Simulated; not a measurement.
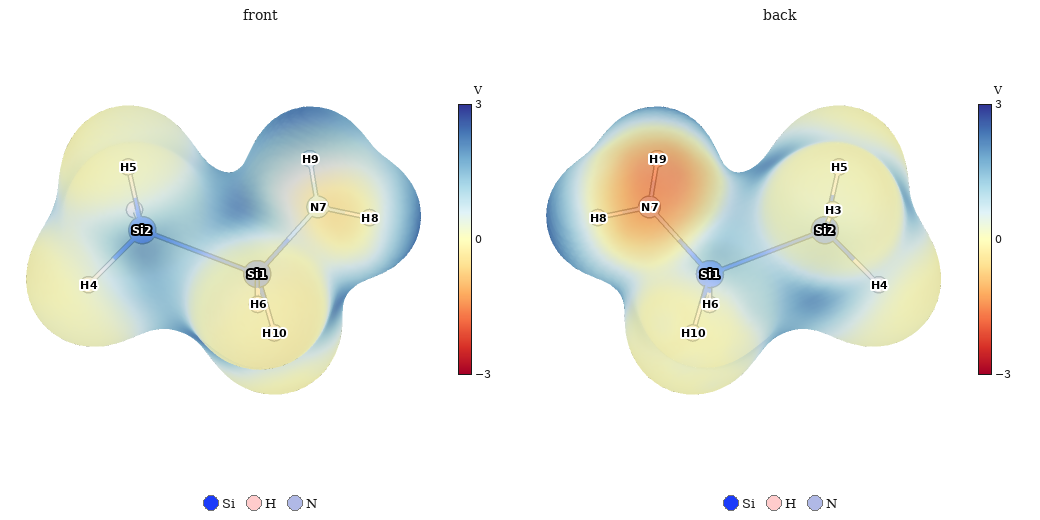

*H₇NSi₂. The electrostatic potential painted on the density surface at 0.004 e/bohr³, seen from the front and from behind; red is negative and blue positive.*

Computed with RHF/def2-SVP.

The calculation's input:

```
crystal:
  periodic: [false, false, false]
  atoms:
    - { symbol: Si, position_ang: [0.199146, 0.062174, 5.5e-05] }
    - { symbol: Si, position_ang: [0.970868, 0.041089, 2.115112] }
    - { symbol: H, position_ang: [0.019016, -0.125536, 3.244511] }
    - { symbol: H, position_ang: [1.954977, -1.073179, 2.163738] }
    - { symbol: H, position_ang: [1.716053, 1.311313, 2.331311] }
    - { symbol: H, position_ang: [1.57761, 0.085217, -0.501526] }
    - { symbol: "N", position_ang: [-0.836948, 1.36547, -0.45456] }
    - { symbol: H, position_ang: [-1.315249, 1.362001, -1.3349] }
    - { symbol: H, position_ang: [-0.704528, 2.296003, -0.111486] }
    - { symbol: H, position_ang: [-0.442245, -1.195053, -0.443654] }
basis:
  gaussian: { orbitals: def2-SVP }
hamiltonian:
  xc: hf
relax:
  f_tol: 0.03
  max_steps: 50
output:
  orbitals: {}
```

Launched as:

```sh
dft run input.yaml --threads 1 --pin off --max-ram 2048MiB --backend cpu --events-out ev --progress --plain --runs-dir out
```

The fields are those of the run's last geometry, not of the input's.

Describe the electrostatic potential map.

Answer. The most negative region (about −1.5 V) lies over N7, the most positive (about +2.3 V) over Si1, H8 and H9. N7 is a likely acceptor of a hydrogen bond.

The run behind this (10 atoms in its input) took 5.4 s on one thread of AMD EPYC 9R45 (Zen 5), with a peak memory of 0.17 GiB. The host was shared, so the time is rough. The program was a development build.
